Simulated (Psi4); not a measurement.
**Single-point calculation, with input and output: C₂H₄AlFO (part 1 of 2)**

C₂H₄AlFO, computed with B3LYP/def2-SVP, UKS, dispersion D3(BJ) (Psi4 1.11).

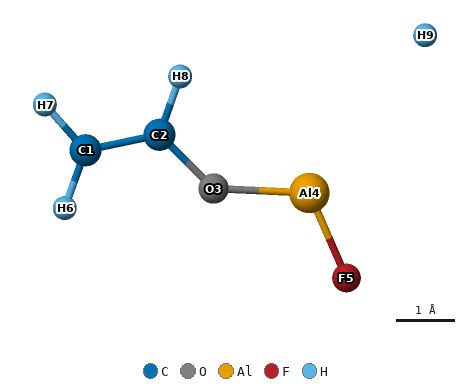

Figure 1. The input geometry (ball-and-stick view, seen on its broad side; atoms are numbered from 1 in the order of the input). Sticks mark near contacts. Bond lengths as drawn: Al–F 1.64 Å, Al–O 1.68 Å, C–C 1.32 Å, C–H 1.08 to 1.09 Å and C–O 1.35 Å.

Summary:

- outcome: converged
- total energy: −495.832739 hartree
- dispersion energy: −0.009890 hartree
- basis functions: 94
- ⟨S²⟩: 0.825
- HOMO: −6.55 eV
- LUMO: −3.49 eV
- dipole moment: 1.61 D
- hardware: 1 thread of Intel Xeon (Granite Rapids), 64 GiB of memory available, shared host
- wall time: 11 s
- peak memory: 0.63 GiB

Further notes kept with the run: spin contaminated. ⟨S²⟩ is 0.82 against 0.00 for a pure state: the solution is spin-contaminated.

The input (c2h4alfo.py):
```python
import psi4

psi4.set_memory(1600000000)
psi4.set_num_threads(1)
psi4.set_output_file('output.dat', False)

with open('c2h4alfo.xyz') as f:
    atoms = ''.join(f.readlines()[2:])
mol = psi4.geometry('0 1\n' + atoms + 'symmetry c1')

psi4.set_options({
    'reference': 'uks',
    'guess_mix': True,
})

psi4.set_options({'reference': 'uhf', 'stability_analysis': 'follow', 'max_attempts': 5})
psi4.energy('scf/def2-SVP')
psi4.set_options({'reference': 'uks', 'stability_analysis': 'none', 'guess': 'read', 'guess_mix': False})

e_tot, wfn = psi4.energy('b3lyp-d3bj2b/def2-SVP', return_wfn=True)
print(f'total energy {e_tot:.8f} hartree = {e_tot * 27.211386:.5f} eV')
```

File c2h4alfo.xyz:
```
9
C2H4AlFO
C     -1.590200     0.192027     2.898523
C     -0.756200     0.239227     1.870123
O      0.462100     0.808627     1.934223
Al     1.772600     1.071427     0.909823
F      3.059400     1.853727     1.559623
H     -1.325900     0.617427     3.858723
H     -2.555900    -0.280073     2.783123
H     -1.027200    -0.190973     0.905823
H      1.824300     0.059200    -2.380300
```

Command:
```bash
python c2h4alfo.py
```

The program's output:
```
Psi4 1.11 release

   => Loading Basis Set <=

    Name: DEF2-SVP
    Role: ORBITAL
    Keyword: BASIS

         ---------------------------------------------------------
                                   SCF
                              UHF Reference
                        1 Threads,   1525 MiB Core
         ---------------------------------------------------------

  ==> Geometry <==

    Molecular point group: c1
    Full point group: C1

    Geometry (in Angstrom), charge = 0, multiplicity = 1:

       Center              X                  Y                   Z               Mass
    ------------   -----------------  -----------------  -----------------  -----------------
         C           -2.502102088128    -0.723941002012     1.259212265391    12.000000000000
         C           -1.668102088128    -0.676741002012     0.230812265391    12.000000000000
         O           -0.449802088128    -0.107341002012     0.294912265391    15.994914619570
         AL           0.860697911872     0.155458997988    -0.729487734609    26.981538530000
         F            2.147497911872     0.937758997988    -0.079687734609    18.998403162730
         H           -2.237802088128    -0.298541002012     2.219412265391     1.007825032230
         H           -3.467802088128    -1.196041002012     1.143812265391     1.007825032230
         H           -1.939102088128    -1.106941002012    -0.733487734609     1.007825032230
         H            0.912397911872    -0.856768002012    -4.019610734609     1.007825032230

  Running in c1 symmetry.

  Rotational constants: A =      0.45816  B =      0.05698  C =      0.05068 [cm^-1]
  Rotational constants: A =  13735.34568  B =   1708.29573  C =   1519.33372 [MHz]
  Nuclear repulsion =  197.635508234904279

  Charge       = 0
  Multiplicity = 1
  Electrons    = 46
  Nalpha       = 23
  Nbeta        = 23

  ==> Algorithm <==

  SCF Algorithm Type is DF.
  DIIS enabled.
  MOM disabled.
  Fractional occupation disabled.
  Guess Type is SAD.
  Energy threshold   = 1.00e-06
  Density threshold  = 1.00e-06
  Integral threshold = 1.00e-12

  ==> Primary Basis <==

  Basis Set: DEF2-SVP
    Blend: DEF2-SVP
    Number of shells: 44
    Number of basis functions: 94
    Number of Cartesian functions: 99
    Spherical Harmonics?: true
    Max angular momentum: 2

   => Loading Basis Set <=

    Name: (DEF2-SVP AUX)
    Role: JKFIT
    Keyword: DF_BASIS_SCF

  ==> Integral Setup <==

  DFHelper Memory: AOs need 0.033 GiB; user supplied 1.118 GiB.
  SCF_SUBTYPE=INCORE selected. In-core MEM_DF algorithm will be used.
  Using in-core AOs.

  ==> MemDFJK: Density-Fitted J/K Matrices <==

    J tasked:                   Yes
    K tasked:                   Yes
    wK tasked:                   No
    Memory [MiB]:              1144
    Algorithm:                 Core
    Schwarz Cutoff:           1E-12
    Mask sparsity (%):      10.4346
    Fitting Condition:        1E-10

   => Auxiliary Basis Set <=

  Basis Set: (DEF2-SVP AUX)
    Blend: DEF2-UNIVERSAL-JKFIT
    Number of shells: 162
    Number of basis functions: 504
    Number of Cartesian functions: 599
    Spherical Harmonics?: true
    Max angular momentum: 4

  Minimum eigenvalue in the overlap matrix is 3.0853160052E-03.
  Reciprocal condition number of the overlap matrix is 6.0577059675E-04.
    Using symmetric orthogonalization.

  ==> Pre-Iterations <==

  SCF Guess: Superposition of Atomic Densities via on-the-fly atomic UHF (no occupation information).

   -------------------------
    Irrep   Nso     Nmo
   -------------------------
     A         94      94
   -------------------------
    Total      94      94
   -------------------------

  ==> Iterations <==

                           Total Energy        Delta E     RMS |[F,P]|

   @DF-UHF iter SAD:  -492.54108937247241   -4.92541e+02   0.00000e+00
  Mixing beta HOMO/LUMO orbitals (23,24)
   @DF-UHF iter   1:  -493.76107679049721   -1.21999e+00   5.92594e-03 DIIS/ADIIS
   @DF-UHF iter   2:  -493.91109077763826   -1.50014e-01   3.99288e-03 DIIS/ADIIS
   @DF-UHF iter   3:  -493.97773651011016   -6.66457e-02   2.32248e-03 DIIS/ADIIS
   @DF-UHF iter   4:  -493.99548417397659   -1.77477e-02   3.53481e-04 DIIS/ADIIS
   @DF-UHF iter   5:  -493.99687496657378   -1.39079e-03   1.12744e-04 DIIS/ADIIS
   @DF-UHF iter   6:  -493.99696139965664   -8.64331e-05   3.14941e-05 DIIS
   @DF-UHF iter   7:  -493.99697347546351   -1.20758e-05   1.62332e-05 DIIS
   @DF-UHF iter   8:  -493.99697698586726   -3.51040e-06   7.25119e-06 DIIS
   @DF-UHF iter   9:  -493.99697801605657   -1.03019e-06   3.85087e-06 DIIS
   @DF-UHF iter  10:  -493.99697839290116   -3.76845e-07   2.76649e-06 DIIS
   @DF-UHF iter  11:  -493.99697865542754   -2.62526e-07   2.48893e-06 DIIS
   @DF-UHF iter  12:  -493.99697891708672   -2.61659e-07   2.35577e-06 DIIS
   @DF-UHF iter  13:  -493.99697932432684   -4.07240e-07   2.23410e-06 DIIS
   @DF-UHF iter  14:  -493.99698081099007   -1.48666e-06   1.80057e-06 DIIS
   @DF-UHF iter  15:  -493.99698222579980   -1.41481e-06   1.22043e-06 DIIS
   @DF-UHF iter  16:  -493.99698298287649   -7.57077e-07   4.79466e-07 DIIS
  Energy and wave function converged.

    Wavefunction stable under totally symmetric rotations.
    Lowest totally symmetric eigenvalue: 0.010475
    Lowest UHF->UHF stability eigenvalues:
       A 0.010475

    Stability analysis over.

  ==> Post-Iterations <==

   @Spin Contamination Metric:   9.521908733E-01
   @S^2 Expected:                0.000000000E+00
   @S^2 Observed:                9.521908733E-01
   @S   Expected:                0.000000000E+00
   @S   Observed:                0.000000000E+00

    Orbital Energies [Eh]
    ---------------------

    Alpha Occupied:

       1A    -58.509807     2A    -26.247042     3A    -20.561748
       4A    -11.301137     5A    -11.215115     6A     -4.943396
       7A     -3.261544     8A     -3.258508     9A     -3.257770
      10A     -1.516432    11A     -1.358272    12A     -1.008893
      13A     -0.792745    14A     -0.719294    15A     -0.675483
      16A     -0.637235    17A     -0.624465    18A     -0.619595
      19A     -0.578332    20A     -0.553498    21A     -0.499474
      22A     -0.348330    23A     -0.346296

    Alpha Virtual:

      24A      0.054734    25A      0.058831    26A      0.141267
      27A      0.165095    28A      0.188083    29A      0.221843
      30A      0.239165    31A      0.263589    32A      0.302837
      33A      0.434633    34A      0.445538    35A      0.471295
      36A      0.516956    37A      0.544413    38A      0.578276
      39A      0.610721    40A      0.614060    41A      0.645513
      42A      0.701758    43A      0.714747    44A      0.736713
      45A      0.792915    46A      0.828954    47A      0.843588
      48A      0.879492    49A      0.896966    50A      0.915563
      51A      0.948582    52A      1.119464    53A      1.135398
      54A      1.262035    55A      1.333671    56A      1.435740
      57A      1.469776    58A      1.513329    59A      1.583819
      60A      1.584789    61A      1.606486    62A      1.712006
      63A      1.716029    64A      1.716106    65A      1.743764
      66A      1.766744    67A      1.776084    68A      1.882759
      69A      1.948862    70A      2.032486    71A      2.074239
      72A      2.094765    73A      2.136508    74A      2.171439
      75A      2.280002    76A      2.400433    77A      2.587551
      78A      2.601467    79A      2.711428    80A      2.729044
      81A      2.980133    82A      3.061037    83A      3.084134
      84A      3.229772    85A      3.287915    86A      3.339365
      87A      3.465208    88A      3.487981    89A      3.492106
      90A      3.557346    91A      3.590135    92A      3.727613
      93A      3.914660    94A      3.927963

    Beta Occupied:

       1A    -58.504193     2A    -26.244385     3A    -20.558398
       4A    -11.300214     5A    -11.216106     6A     -4.932392
       7A     -3.254014     8A     -3.253942     9A     -3.248335
      10A     -1.508567    11A     -1.350181    12A     -1.007349
      13A     -0.790575    14A     -0.709400    15A     -0.660332
      16A     -0.632450    17A     -0.623882    18A     -0.615999
      19A     -0.576649    20A     -0.549269    21A     -0.508184
      22A     -0.488872    23A     -0.347898

    Beta Virtual:

      24A      0.016460    25A      0.100551    26A      0.169090
      27A      0.187296    28A      0.189084    29A      0.227406
      30A      0.246549    31A      0.272849    32A      0.323597
      33A      0.438883    34A      0.475589    35A      0.478716
      36A      0.535180    37A      0.568391    38A      0.589344
      39A      0.607263    40A      0.650487    41A      0.660987
      42A      0.669324    43A      0.702085    44A      0.715945
      45A      0.745958    46A      0.830198    47A      0.847704
      48A      0.882636    49A      0.898463    50A      0.929993
      51A      0.950979    52A      1.123538    53A      1.146812
      54A      1.263538    55A      1.335638    56A      1.437976
      57A      1.468359    58A      1.513576    59A      1.577169
      60A      1.581794    61A      1.590182    62A      1.592218
      63A      1.598221    64A      1.641972    65A      1.723561
      66A      1.765930    67A      1.777060    68A      1.883797
      69A      1.948837    70A      2.034951    71A      2.074689
      72A      2.097034    73A      2.138247    74A      2.172613
      75A      2.280681    76A      2.400808    77A      2.588223
      78A      2.600083    79A      2.712255    80A      2.729094
      81A      2.981559    82A      3.065837    83A      3.085328
      84A      3.233087    85A      3.289264    86A      3.341240
      87A      3.465770    88A      3.488984    89A      3.493000
      90A      3.561071    91A      3.595590    92A      3.731552
      93A      3.916765    94A      3.933530

    Final Occupation by Irrep:
              A
    DOCC [    23 ]
    SOCC [     0 ]
    NA   [    23 ]
    NB   [    23 ]

  @DF-UHF Final Energy:  -493.99698298287649

   => Energetics <=

    Nuclear Repulsion Energy =            197.6355082349042789
    One-Electron Energy =               -1077.5490253151749585
    Two-Electron Energy =                 385.9165340973942193
    Total Energy =                       -493.9969829828764887

  UHF NO Occupations:
  HONO-2 :   21  A 1.9995827
  HONO-1 :   22  A 1.9992010
  HONO-0 :   23  A 1.2256508
  LUNO+0 :   24  A 0.7743492
  LUNO+1 :   25  A 0.0007990
  LUNO+2 :   26  A 0.0004173
  LUNO+3 :   27  A 0.0001780

Computation Completed

Properties will be evaluated at   0.000000,   0.000000,   0.000000 [a0]

Properties computed using the SCF density matrix

 Multipole Moments:

 ------------------------------------------------------------------------------------
     Multipole            Electronic (a.u.)      Nuclear  (a.u.)        Total (a.u.)
 ------------------------------------------------------------------------------------

 L = 1.  Multiply by 2.5417464519 to convert [e a0] to [Debye]
 Dipole X            :          8.7334792           -9.1375742           -0.4040950
 Dipole Y            :          3.8270209           -4.2713727           -0.4443518
 Dipole Z            :         -0.2776470           -0.5498324           -0.8274795
 Magnitude           :                                                    1.0224791

 ------------------------------------------------------------------------------------

	total time  =          3 seconds =       0.05 minutes

   => Loading Basis Set <=

    Name: DEF2-SVP
    Role: ORBITAL
    Keyword: BASIS

   => B3LYP-D3(BJ): Empirical Dispersion <=
```
